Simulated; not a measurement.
## How many bands does the GW gap of Ga6AsP5 (zincblende [001] superlattice) need?

Aim: see how the G0W0 gap of Ga6AsP5 (zincblende [001] superlattice) on PBEsol moves with empty bands and screening cutoff, and what each rung costs.

Method: G0W0 on PBEsol, plane waves, PAW; PAW set soft_1.

## Step 1: Starting point

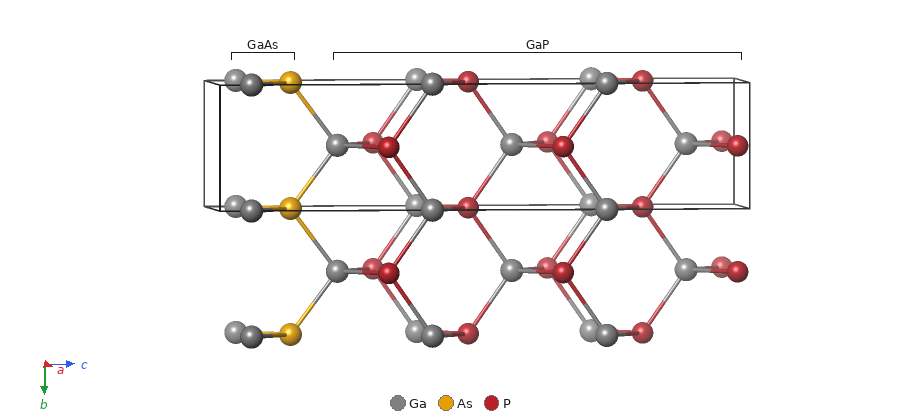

The starting structure, seen from the side, with the c axis across the page (gallium grey, arsenic orange, phosphorus red). 1×2×1 cells are drawn. Some periodic images of atoms are drawn too.

The cell holds 12 atoms: 6 Ga, 1 As and 5 P. Cell: a = 3.874 Å, b = 3.874 Å, c = 16.404 Å, α = 90.0°, β = 90.0°, γ = 90.0°. It derives from GaAs. Regions: GaAs, 2 atoms (1 Ga and 1 As); GaP, 10 atoms (5 Ga and 5 P). The structure's axis is c.

The structure was relaxed with PBEsol. The runs that relaxed it are not among those shown.

## Step 2: 259 empty bands, screening to 60 eV

Now the one-shot GW correction: screening in the RPA, then the self-energy of the levels asked for. This step takes PAW set soft_1 files.

Contents of input.yaml:

```yaml
crystal:
  lattice:
    - [3.8743988236, 0.0, 0.0]
    - [0.0, 3.8743988236, 0.0]
    - [0.0, 0.0, 16.4043047053]
  atoms:
    - { symbol: Ga, position: [0.0, 0.0, 0.0412541376] }
    - { symbol: As, position: [0.5, 0.0, 0.1296876506] }
    - { symbol: Ga, position: [0.5, 0.5, 0.2181211637] }
    - { symbol: P, position: [0.0, 0.5, 0.300410162] }
    - { symbol: Ga, position: [0.0, 0.0, 0.3828148675] }
    - { symbol: P, position: [0.5, 0.0, 0.4651022242] }
    - { symbol: Ga, position: [0.5, 0.5, 0.5473946758] }
    - { symbol: P, position: [0.0, 0.5, 0.6296876506] }
    - { symbol: Ga, position: [0.0, 0.0, 0.7119806254] }
    - { symbol: P, position: [0.5, 0.0, 0.794273077] }
    - { symbol: Ga, position: [0.5, 0.5, 0.8765604337] }
    - { symbol: P, position: [0.0, 0.5, 0.9589651392] }
kpoints:
  mp_grid: { grid: [4, 4, 2] }
hamiltonian:
  xc: pbesol
  pseudopotentials: { kind: paw, paw: { folder: soft_1 }, xc_functional: pbe }
scf:
  occupations: { method: fixed }
gw:
  n_empty_bands: 259
  ecut_chi: 60
  qp_bands: [v4, c4]
  qp_kpoints: band_edges
  screening: { model: contour_deformation }
```

Started as:

```bash
> dft run input.yaml --threads 2 --pin off --max-ram 73728MiB --backend cuda --events-out ev --progress --plain --runs-dir out --devices 1 --max-vram 13GiB
```

Numbers of over 12 decimals in the logs are rounded to 6 here.

Output:

```text
GPUs: using 1 of 1 available (devices: 1).
Engine: dft, x86_64-unknown-linux-gnu
Pseudopotentials: kind: paw
Pseudopotential: Ga, paw, valence charge 13, recommended cutoff 420 eV (normal), soft_1/Ga.paw
Pseudopotential: As, paw, valence charge 15, recommended cutoff 420 eV (normal), soft_1/As.paw
Pseudopotential: P, paw, valence charge 5, recommended cutoff 420 eV (normal), soft_1/P.paw
Functional definition: PBEsol
  exchange = pbesol_x
  correlation = pbesol_c
device memory: the entry about to start is reckoned to put 3.0 GiB on a device that reports 44.7 GiB free (of which the cap on the GPU budget leaves the run 13.0 GiB)
GPU FFT provider: cuFFT
GPU libraries: cuBLAS 13.8.2, cuFFT 12.4.0, cuSOLVER 12.3.4
Crystal: 12 atoms, lattice volume = 246.244 Å³
Basis set: ecut = 420 eV, 4847 PW (Γ)
Bands: 71, of which v1, the nominal top of the filled ones, is band 59 counted from 1 (58 counted from 0)
Symmetry: 8 space group operations
Space group: P-4m2 (ITA 115), of the structure as read, at distance tolerance 6.3e-5 Å
k-points: 12 of 32
Non-local potential: Ga, projectors of the file, l = 0: 2, l = 1: 2, l = 2: 3, l = 3: 1
Non-local potential: As, projectors of the file, l = 0: 2, l = 1: 2, l = 2: 3, l = 3: 1
Non-local potential: P, projectors of the file, l = 0: 2, l = 1: 2, l = 2: 1
PAW form: soft (Blöchl's): semilocal exchange-correlation on the pseudo side does not see the compensation charge
PAW frozen core: Ga, regenerated for the run's functional, and the local potential with it (the file was generated under x = pbe(κ = 0.804, μ = 0.219515), c = pbe(β = 0.066725))
PAW frozen core: As, regenerated for the run's functional, and the local potential with it (the file was generated under x = pbe(κ = 0.804, μ = 0.219515), c = pbe(β = 0.066725))
PAW frozen core: P, regenerated for the run's functional, and the local potential with it (the file was generated under x = pbe(κ = 0.804, μ = 0.219515), c = pbe(β = 0.066725))
PAW one-centre angular grid: Ga, 590 points (default); XC on 64 Gauss nodes
PAW one-centre angular grid: As, 590 points (default); XC on 64 Gauss nodes
PAW one-centre angular grid: P, 110 points (default); XC on 64 Gauss nodes
Initial density: superposition of atomic densities (chi_scale 0.1, normalization cell, long waves kept (reshape's long-wave potential 0.44 eV rms))
Initial wavefunctions: pseudopotential atomic-orbital guess
GPU buffer pool allocated for 87480 grid points (all kernels)
GPU transforms: local potential and band sums: pruned to the plane-wave sphere, on 25×25×120
Functional: x = pbesol(κ = 0.804, μ = 0.123457), c = pbesol(β = 0.046)
SCF iter   1: F=—  HF=-30977.967209 eV  |F-HF|=—  |Δ(HF+E_count)|=         —  Δρ=4.53e-2  dr2=5.14e0  ethr=3.10e-3  ⟨swp⟩=5.7  Hψ=2924  notcnv=0  defer=93
preconditioner: auto → Resta (q_TF=auto, 2.413 Å⁻¹)  ε∞=4.2  [insulator: Δε(μ)=0.933 eV  Ē_g=13.774 eV  n_scr=60 (ndim 8)  ℏωp=24.6 eV  f_vac=0.000  ε∞_Penn≈4.2]
SCF iter   2: F=—  HF=-30977.074790 eV  |F-HF|=—  |Δ(HF+E_count)|=   8.92e-1  Δρ=2.63e-2  dr2=1.17e0  ethr=3.10e-3  ⟨swp⟩=2.7  Hψ=1120  notcnv=0  defer=99
SCF iter   3: F=—  HF=-30976.863714 eV  |F-HF|=—  |Δ(HF+E_count)|=   2.11e-1  Δρ=5.58e-3  dr2=1.85e-1  ethr=9.94e-4  ⟨swp⟩=3.2  Hψ=1663  notcnv=0  defer=103
SCF iter   4: F=—  HF=-30976.822465 eV  |F-HF|=—  |Δ(HF+E_count)|=   4.12e-2  Δρ=1.89e-3  dr2=1.46e-2  ethr=1.57e-4  ⟨swp⟩=3.2  Hψ=1558  notcnv=0  defer=118
SCF iter   5: F=—  HF=-30976.822092 eV  |F-HF|=—  |Δ(HF+E_count)|=   3.73e-4  Δρ=1.19e-3  dr2=3.04e-3  ethr=1.24e-5  ⟨swp⟩=2.2  Hψ=1628  notcnv=0  defer=119
SCF iter   6: F=—  HF=-30976.823689 eV  |F-HF|=—  |Δ(HF+E_count)|=   1.60e-3  Δρ=3.31e-4  dr2=4.95e-4  ethr=2.58e-6  ⟨swp⟩=2.2  Hψ=1453  notcnv=0  defer=120
SCF iter   7: F=—  HF=-30976.823878 eV  |F-HF|=—  |Δ(HF+E_count)|=   1.90e-4  Δρ=6.27e-5  dr2=7.45e-6  ethr=4.20e-7  ⟨swp⟩=2.0  Hψ=1515  notcnv=0  defer=120
SCF iter   8: F=—  HF=-30976.823893 eV  |F-HF|=—  |Δ(HF+E_count)|=   1.46e-5  Δρ=2.84e-5  dr2=1.41e-6  ethr=6.32e-9  ⟨swp⟩=2.8  Hψ=1518  notcnv=0  defer=116
SCF iter   9: F=—  HF=-30976.823896 eV  |F-HF|=—  |Δ(HF+E_count)|=   2.99e-6  Δρ=1.20e-5  dr2=3.24e-7  ethr=1.20e-9  ⟨swp⟩=2.0  Hψ=1491  notcnv=0  defer=116
SCF iter  10: F=-30976.823896 eV  HF=-30976.823896 eV  |F-HF|=5.59e-8  |Δ(HF+E_count)|=   3.09e-7  Δρ=4.22e-6  dr2=4.12e-8  ethr=8.47e-11  ⟨swp⟩=12.8  Hψ=3811  notcnv=0
SCF 1 converged in 10 iterations: F = -30976.823896 eV  dr2 = 4.12e-8
  greatest PAW one-centre occupation: 0.999 electrons in one spin orbital (limit 2), on the As atom at site 1 (counted from 0), in its partial waves of l = 2
device memory: the entry about to start is reckoned to put 3.6 GiB (of the 3.7 GiB reckoned in all, the device holds 0.1 GiB already) on a device that reports 44.6 GiB free (of which the cap on the GPU budget leaves the run 12.9 GiB)
NSCF: frozen V_eff on 12 k-points
the band table was solved once the SCF had ended and its energy, with any forces and stress, was formed, with the checks that follow a solve (3823 applications of the Hamiltonian). They found nothing against the state; the energy, forces and stress were not computed again (output.eigenvalues in the input reference)
device memory: the entry about to start is reckoned to put 3.9 GiB on a device that reports 44.7 GiB free (of which the cap on the GPU budget leaves the run 13.0 GiB)
NSCF: frozen V_eff on 12 k-points
G₀W₀ screening: q 1/12
[... further progress lines ...]
SCF converged after 10 iterations
Free energy (F): -30976.823896 eV
Harris-Foulkes:  -30976.823896 eV  (|F-HF|=5.59e-8)
Internal energy: -30976.823896 eV  (E = F + TS)
E sigma→0 (E₀):  -30976.823896 eV
Fermi energy:    7.242418 eV
--- Per-component energies (eV) ---
  E_band       = -620.973786
  E_kinetic    = 1114.722917
  E_local      = -13021.047794  (includes V_loc(G=0)·N_el)
  E_nonlocal   = -779.433563
  E_hartree    = 7690.758955
  E_xc         = -808.719698
  E_vxc        = -716.732401  (∫ρ·V_xc dr)
  E_paw        = -16402.774264  (= ΣΔE_a)
  E_vpaw       = -2600.001378  (= ΣTr[D̂ρ^β])
  E_aug_tail   = -0.001381  (compensation charges beyond the density's cutoff)
  E_ewald      = -8776.703853
  E_core_change = 6.374786  (= ΣΔE_core)
  E_smearing   = -0.000000  (= −TS)
  E_closure    = 0.000000  (closes the sum)
  Σ components = -30976.823896   (vs F -30976.823896, Δ=0.00e0)
--- Band table (eV; the first three rows and the last of 12) ---
  k-point 0: bands = [... 55 lower, 6.2807, 7.2080, 7.2424, 7.2424, 8.6244, 8.7195, 8.7243, 8.8153, ... 8 higher]
  k-point 1: bands = [... 55 lower, 6.7837, 6.7837, 7.0020, 7.0020, 8.5894, 8.5930, 9.1209, 9.1364, ... 8 higher]
  k-point 2: bands = [... 55 lower, 6.3749, 6.3874, 6.4320, 6.9941, 9.1519, 9.2300, 9.2738, 9.5929, ... 8 higher]
  k-point 11: bands = [... 55 lower, 4.2566, 4.2600, 4.2600, 4.3638, 9.0749, 9.2213, 9.2416, 9.3792, ... 8 higher]
--- G₀W₀: contour deformation, 6 samples at zero and on the imaginary axis and 1 off it, 32 q-points, 259 empty bands' worth ---
  eigenvalues of the whole cell's RPA ε∞ on this k-mesh (on a slab, of 1 + 4πα/V) = 11.6710, 15.1219, 15.1219; static W/v taken at q = 0 is 0.061566
  bands read: the sum over 318 bands ends inside a degenerate multiplet in 3 slots, whose members it reads at an even weight; the widest, k=0: bands 318 to 319 (counted from 1) at 1/2 each
  gw.qp_kpoints: band_edges: 8 of 12 stored k-points solved, in 1 pass; an edge of the gap read off the rows below is read off those points alone
    valence top: of the k-points left out ik 6 came nearest to being solved in a further pass, in band 59 (counted from 1, as in the quasiparticle table): it holds the edge there only if its correction is more favourable than any solved in that band by at least 1.173 eV; those differ by 0.120 eV
    conduction bottom: of the k-points left out ik 6 came nearest to being solved in a further pass, in band 60 (counted from 1, as in the quasiparticle table): it holds the edge there only if its correction is more favourable than any solved in that band by at least 0.662 eV; those differ by 0.368 eV
    ik  band        ε_KS         Σx   Σc(E_QP)       V_xc       Z   E_QP_lin       E_QP  E_QP is
     0    56      6.2807   -16.4172     1.8417   -14.3741  0.7633     6.0789     6.0794  root
     0    57      7.2080   -16.8064     1.2640   -15.4214  0.7723     7.0869     7.0870  root
     0    58      7.2424   -17.1274     1.5565   -15.4187  0.7707     7.0900     7.0902  root
     0    59      7.2424   -17.1274     1.5565   -15.4187  0.7707     7.0900     7.0902  root
     0    60      8.6244    -6.9396    -3.6891   -10.9231  0.7896     8.9198     8.9188  root
     0    61      8.7195    -7.5388    -3.7135   -11.6724  0.7849     9.1418     9.1396  root
     0    62      8.7243    -9.6170    -3.6227   -13.8723  0.7829     9.3617     9.3569  root
     0    63      8.8153    -8.8234    -3.6552   -13.0494  0.7858     9.3901     9.3861  root
     1    56      6.7837   -16.8474     1.6826   -14.9874  0.7656     6.6060     6.6063  root
     1    57      6.7837   -16.8474     1.6826   -14.9874  0.7656     6.6060     6.6063  root
     1    58      7.0020   -16.7544     1.5906   -15.0052  0.7704     6.8431     6.8434  root
     1    59      7.0020   -16.7544     1.5906   -15.0052  0.7704     6.8431     6.8434  root
     1    60      8.5894    -7.1508    -3.6689   -11.1524  0.7886     8.9235     8.9221  root
     1    61      8.5930    -7.4070    -3.6705   -11.4516  0.7872     8.9688     8.9671  root
     1    62      9.1209    -7.3396    -3.8273   -11.5825  0.7832     9.5387     9.5364  root
     1    63      9.1364    -7.4385    -3.8139   -11.7014  0.7826     9.5881     9.5854  root
     2    56      6.3749   -16.6180     1.8543   -14.5692  0.7638     6.1799     6.1804  root
     2    57      6.3874   -16.3772     1.5515   -14.6726  0.7670     6.2340     6.2343  root
     2    58      6.4320   -16.3523     1.5414   -14.6569  0.7676     6.2778     6.2780  root
     2    59      6.9941   -16.9713     1.6616   -15.1512  0.7693     6.8353     6.8356  root
     2    60      9.1519    -8.2280    -3.7485   -12.4694  0.7826     9.6480     9.6448  root
     2    61      9.2300    -8.8571    -3.7060   -13.1315  0.7819     9.8025     9.7983  root
     2    62      9.2738    -9.1864    -3.6850   -13.4782  0.7814     9.8853     9.8805  root
     2    63      9.5929    -7.8246    -3.9055   -12.1988  0.7787    10.0648    10.0615  root
[...]
11    56      4.2566   -15.5914     2.4357   -12.8824  0.7390     3.9817     3.9832  root
    11    57      4.2600   -15.7465     2.4329   -13.0287  0.7394     3.9734     3.9751  root
    11    58      4.2600   -15.7465     2.4329   -13.0287  0.7394     3.9734     3.9751  root
    11    59      4.3638   -15.4473     2.2647   -12.9100  0.7468     4.0896     4.0912  root
    11    60      9.0749    -7.3235    -3.6086   -11.2360  0.7894     9.3799     9.3788  root
    11    61      9.2213    -7.1716    -3.6701   -11.1275  0.7884     9.5081     9.5071  root
    11    62      9.2416    -7.2339    -3.6598   -11.1811  0.7887     9.5300     9.5290  root
    11    63      9.3792    -7.1035    -3.6823   -11.0445  0.7891     9.6388     9.6379  root
```

Wall time 25 s (1 × NVIDIA H100 80GB HBM3 (shared by 6 runs) with 2 threads of AMD EPYC 7R13 (Zen 3), shared host); peak memory 1.6 GiB.

This step gave:

- bands summed: 318
- RPA ε∞ on this mesh (eigenvalues): 11.67, 15.12, 15.12
- plane waves in the screening matrix: 281
- q-points in the mesh: 32
- G0W0 gap on the mesh: 1.766 eV
- k of the valence top: 0, 0, 0
- k of the conduction bottom: -0.5, -0.5, 0
- starting gap on the mesh: 1.347 eV
- Z at the valence top: 0.7707
- Z at the conduction bottom: 0.7938
- least direct G0W0 gap on the computed points: 1.829 eV

The gap on the mesh goes from 1.35 eV to 1.77 eV, a correction of +0.42 eV. Between the two edge states, bare exchange in place of the xc potential would open the gap by 5.50 eV, and correlation takes back 5.08 eV.

## Step 3: 1027 empty bands, screening to 150 eV

Another rung: the empty bands reach about as high as the screening cutoff, so the two stay in balance.

input.yaml: that of step 2 with these lines changed.

```diff
@@ -26,4 +26,4 @@
 gw:
-  n_empty_bands: 259
-  ecut_chi: 60
+  n_empty_bands: 1027
+  ecut_chi: 150.0
   qp_bands: [v4, c4]
```

Output:

```text
GPUs: using 1 of 1 available (devices: 1).
[...]
GPU FFT provider: cuFFT
GPU libraries: cuBLAS 13.8.2, cuFFT 12.4.0, cuSOLVER 12.3.4
Crystal: 12 atoms, lattice volume = 246.244 Å³
Basis set: ecut = 420 eV, 4847 PW (Γ)
Bands: 71, of which v1, the nominal top of the filled ones, is band 59 counted from 1 (58 counted from 0)
[... 1 set-up line as in the run before ...]
[...]
k-points: 12 of 32
[...]
GPU buffer pool allocated for 87480 grid points (all kernels)
[...]
SCF iter   1: F=—  HF=-30977.967209 eV  |F-HF|=—  |Δ(HF+E_count)|=         —  Δρ=4.53e-2  dr2=5.14e0  ethr=3.10e-3  ⟨swp⟩=5.7  Hψ=2924  notcnv=0  defer=93
[...]
SCF iter  10: F=-30976.823896 eV  HF=-30976.823896 eV  |F-HF|=5.59e-8  |Δ(HF+E_count)|=   3.09e-7  Δρ=4.22e-6  dr2=4.12e-8  ethr=8.47e-11  ⟨swp⟩=12.8  Hψ=3811  notcnv=0
SCF 1 converged in 10 iterations: F = -30976.823896 eV  dr2 = 4.12e-8
[...]
NSCF: frozen V_eff on 12 k-points
[...]
G₀W₀ screening: q 1/12
[... further progress lines ...]
SCF converged after 10 iterations
Free energy (F): -30976.823896 eV
[...]
Internal energy: -30976.823896 eV  (E = F + TS)
E sigma→0 (E₀):  -30976.823896 eV
Fermi energy:    7.242418 eV
[...]
--- Band table (eV; the first three rows and the last of 12) ---
  k-point 0: bands = [... 55 lower, 6.2807, 7.2080, 7.2424, 7.2424, 8.6244, 8.7195, 8.7243, 8.8153, ... 8 higher]
  k-point 1: bands = [... 55 lower, 6.7837, 6.7837, 7.0020, 7.0020, 8.5894, 8.5930, 9.1209, 9.1364, ... 8 higher]
  k-point 2: bands = [... 55 lower, 6.3749, 6.3874, 6.4320, 6.9941, 9.1519, 9.2300, 9.2738, 9.5929, ... 8 higher]
  k-point 11: bands = [... 55 lower, 4.2566, 4.2600, 4.2600, 4.3638, 9.0749, 9.2213, 9.2416, 9.3792, ... 8 higher]
[...]
0    56      6.2807   -16.4172     1.4673   -14.3741  0.7606     5.7000     5.7050  root
     0    57      7.2080   -16.8064     0.8578   -15.4214  0.7682     6.6781     6.6808  root
     0    58      7.2424   -17.1274     1.1489   -15.4187  0.7669     6.6791     6.6827  root
     0    59      7.2424   -17.1274     1.1489   -15.4187  0.7669     6.6791     6.6827  root
     0    60      8.6244    -6.9396    -3.8994   -10.9231  0.7887     8.7085     8.7084  root
     0    61      8.7195    -7.5388    -3.9757   -11.6724  0.7837     8.8777     8.8774  root
     0    62      8.7243    -9.6170    -4.0140   -13.8723  0.7807     8.9663     8.9656  root
     0    63      8.8153    -8.8234    -4.0044   -13.0494  0.7843     9.0375     9.0370  root
[...]
11    60      9.0749    -7.3235    -3.8375   -11.2360  0.7887     9.1499     9.1498  root
    11    61      9.2213    -7.1716    -3.8894   -11.1275  0.7872     9.2878     9.2878  root
    11    62      9.2416    -7.2339    -3.8816   -11.1811  0.7876     9.3072     9.3071  root
    11    63      9.3792    -7.1035    -3.8908   -11.0445  0.7882     9.4295     9.4294  root
```

Run time: 98 s. Hardware: 1 × NVIDIA H100 80GB HBM3 (shared by 6 runs) with 2 threads; peak memory 4.3 GiB.

This step gave:

```yaml
bands_summed: 1086
rpa_eps_infinity_on_this_mesh_eigenvalues: 11.62, 15.06, 15.06
plane_waves_in_the_screening_matrix: 1029
q_points_in_the_mesh: 32
g0w0_gap_on_the_mesh: 1.969 eV
k_of_the_valence_top: 0, 0, 0
k_of_the_conduction_bottom: -0.5, -0.5, 0
starting_gap_on_the_mesh: 1.347 eV
z_at_the_valence_top: 0.7669
z_at_the_conduction_bottom: 0.7932
least_direct_g0w0_gap_on_the_computed_points: 2.026 eV
```

Against the run with 4×4×2 mesh, 259 empty bands, screening to 60 eV, PAW set soft_1 files, the gap moves by +0.20 eV.

## Step 4: The runs together

Times are wall times on 1 × NVIDIA H100 80GB HBM3 (shared by 6 runs) with 2 threads of AMD EPYC 7R13 (Zen 3), shared host, good to a factor of about two.

| mesh | files | frequency | bands summed | cutoff (eV) | start (eV) | G0W0 (eV) | time | host memory (GiB) |
| --- | --- | --- | --- | --- | --- | --- | --- | --- |
| 4×4×2 | PAW set soft_1 | contour deformation | 318 | 60 | 1.347 | 1.766 | 25 s | 1.6 |
| 4×4×2 | PAW set soft_1 | contour deformation | 1086 | 150 | 1.347 | 1.969 | 98 s | 4.3 |

How the two edges are built up, in eV (the quasiparticle level is the starting level plus Σx plus Σc less Vxc):

```
       run               edge  start      Σx     Σc     Vxc     Z    QP
 318 bands        valence top   7.24  -17.13   1.56  -15.42  0.77  7.09
 318 bands  conduction bottom   8.59   -7.06  -3.53  -10.85  0.79  8.86
1086 bands        valence top   7.24  -17.13   1.15  -15.42  0.77  6.68
1086 bands  conduction bottom   8.59   -7.06  -3.73  -10.85  0.79  8.65
```

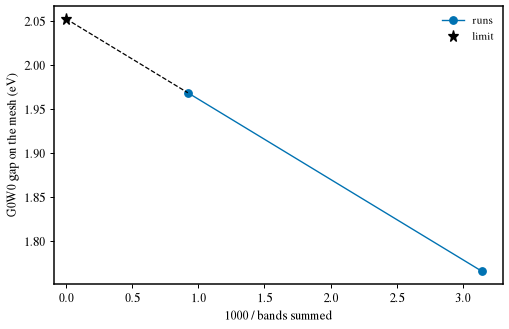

The gap against one over the number of bands; the dashed line carries the two highest rungs to the limit.

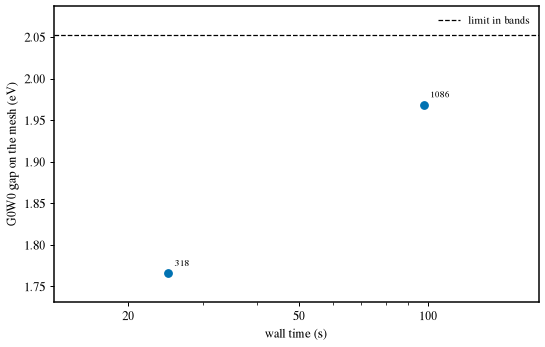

Result against wall time.

## Step 5: What came out

```json
{
 "318 bands, 60 eV": "1.766 eV",
 "1086 bands, 150 eV": "1.969 eV",
 "estimated limit in bands and cutoff": "2.05 eV",
 "mesh and start": "4×4×2, PBEsol"
}
```

A line in one over the bands through the two rungs gives 2.05 eV, +0.08 eV from the top rung; with two points alone it is an unchecked estimate. The rungs stand 0.29 eV (318 bands) and 0.08 eV (1086 bands) from it. From 318 to 1086 bands the gap moves by +0.20 eV while the time grows 3.9-fold. Σc changes by −0.41 eV at the valence top and −0.20 eV at the conduction bottom, so both edges matter. The 4×4×2 mesh is coarse for this cell (its supercell is 15 Å along the shortest edge). The RPA ε∞ on it, from the PBEsol start, is 11.62 and 15.06; such meshes misread the long-range screening, most where the gap is narrow. The many-body steps are scalar-relativistic: spin-orbit coupling is not in them.

[Paths, hosts, dates, memory and timing lines, banners, echoed tables and standing remarks are left out of the program output.]

[Logs are printed without paths, hosts, clocks, repeated set-up lines and the standing remarks that a program may print on its own settings, such as how far it seeks lower states.]

[Runs of the session that timed out or met a known fault of the program may be left out.]

[Cells called generated may have been cut or substituted from an entry of the Crystallography Open Database or the Materials Project.]

[Hosts, paths, dates, database ids (printed as entryN), source tags and the programs' standing remarks are cut or masked in the printed files.]
